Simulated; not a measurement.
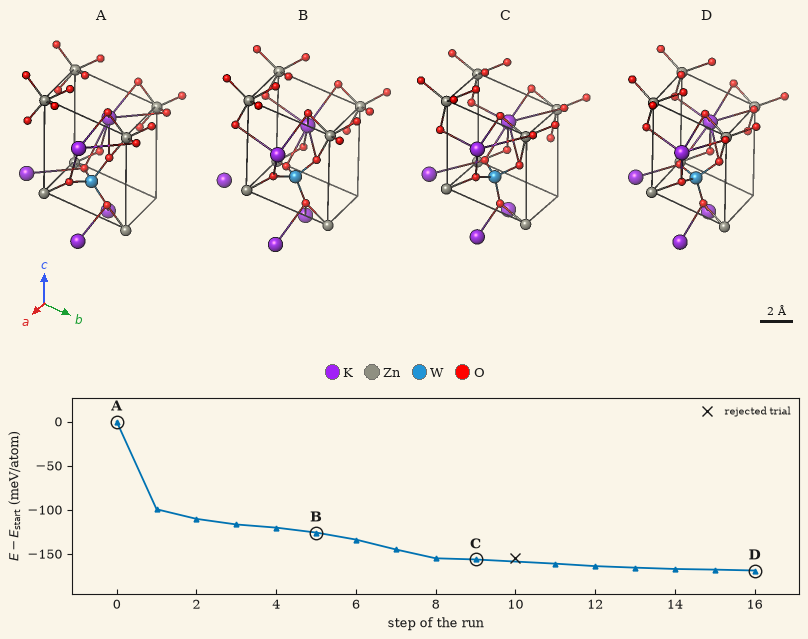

Frames of a relaxation of crystalline KZnWO₄ (a generated structure, set up in P1) (coarse preliminary run), marked on the history of the run. A ball-and-stick model of the cell of the calculation, reduced to other axes, seen slightly off an axis. Lengths and directions refer to the drawn axes.

These are results of DFT PBE, scalar-relativistic, plane waves, PAW, not measurements.

The input:
```yaml
crystal:
  lattice:
    - [-0.0917284799, 4.3128102582, 4.4155017233]
    - [4.4775206222, -0.0479629934, 4.3717362368]
    - [4.4013770954, 4.1929012449, 0.0281805334]
  atoms:
    - { symbol: K, position: [0.7627452305, 0.7276771707, 0.7527278733] }
    - { symbol: Zn, position: [-0.0153510097, -0.0070208662, 0.0017562513] }
    - { symbol: W, position: [0.2164342993, 0.263401524, 0.2534514951] }
    - { symbol: O, position: [0.106619989, 0.1173176894, 0.1540268687] }
    - { symbol: O, position: [0.1722839341, 0.1166915032, 0.6170232076] }
    - { symbol: O, position: [0.1479888684, 0.6303114054, 0.1104960121] }
    - { symbol: O, position: [0.6092786884, 0.1516215736, 0.1105182918] }
basis:
  ecutwfc: 420
kpoints:
  mp_grid: { grid: [4, 4, 4] }
hamiltonian:
  xc: pbe
scf:
  occupations: { method: gaussian, width: 0.2 }
  lower_state_search: "off"
output:
  forces: true
  stress: true
  eigenvalues: true
relax:
  adjacent_minimum: "off"
  f_tol: 0.025
  max_steps: 60
  cell: { stress_tol: 0.25 }
```

Run as
```bash
dft run input.yaml --threads 1 --pin off --max-ram 2560MiB --backend cpu --events-out ev --progress --plain --runs-dir out
```

What happens along the run?

Answer. The run was cut off at its time limit before the relaxation converged, so the last structure is only a point on the way. After 15 accepted moves (16 points after the start) the energy has fallen by 169 meV per atom. Largest force component: 2.9 eV/Å at the start, 0.2 eV/Å at the end. Pressure: −4.15 GPa at the start and −0.14 GPa at the end. The line search rejected the trial step at point 10 of the run, counted from 0. O6 moves most relative to the cell: 0.77 Å along [1 −3 0]. By element the largest moves are O 0.77 Å, K 0.23 Å, W 0.20 Å, Zn 0.07 Å. The drawn cell changes as follows: a 6.071 → 5.946 Å (−2.1 %), b 6.079 → 5.537 Å (−8.9 %), c 6.173 → 5.947 Å (−3.7 %), α 118.3° → 118.8°, β 91.3° → 91.8°, γ 118.0° → 118.6°; the volume changes by −15.7 %. Some distances before and after: K1–O6 3.676 → 2.878 Å, K1–O7 3.773 → 2.999 Å, K1–O4 3.536 → 2.844 Å, K1–O5 3.477 → 2.838 Å. New near contacts form: K1–O7 (3.77 → 3.00 Å). Bond angles that change, for instance: Zn2–O4–W3 173.0° → 135.2°, Zn2–O7–W3 171.8° → 135.0°, Zn2–O6–W3 163.8° → 134.1°. The space group stays P1 (No. 1). From step 0 to 5: K1 moves most (0.57 Å), volume −2.2 %, energy −126 meV per atom. From step 5 to 9: O4 moves most (0.48 Å), volume −9.5 %, energy −30.5 meV per atom. From step 9 to 16: O6 moves most (0.52 Å), volume −4.7 %, energy −12.5 meV per atom.

Time and hardware: the PBE cell relaxation behind this (7 atoms in its input) was stopped at its time limit after 7.2 min of wall time on one thread of Arm Neoverse V1, with a peak memory of 0.57 GiB. The host was shared, and the program was a development build.
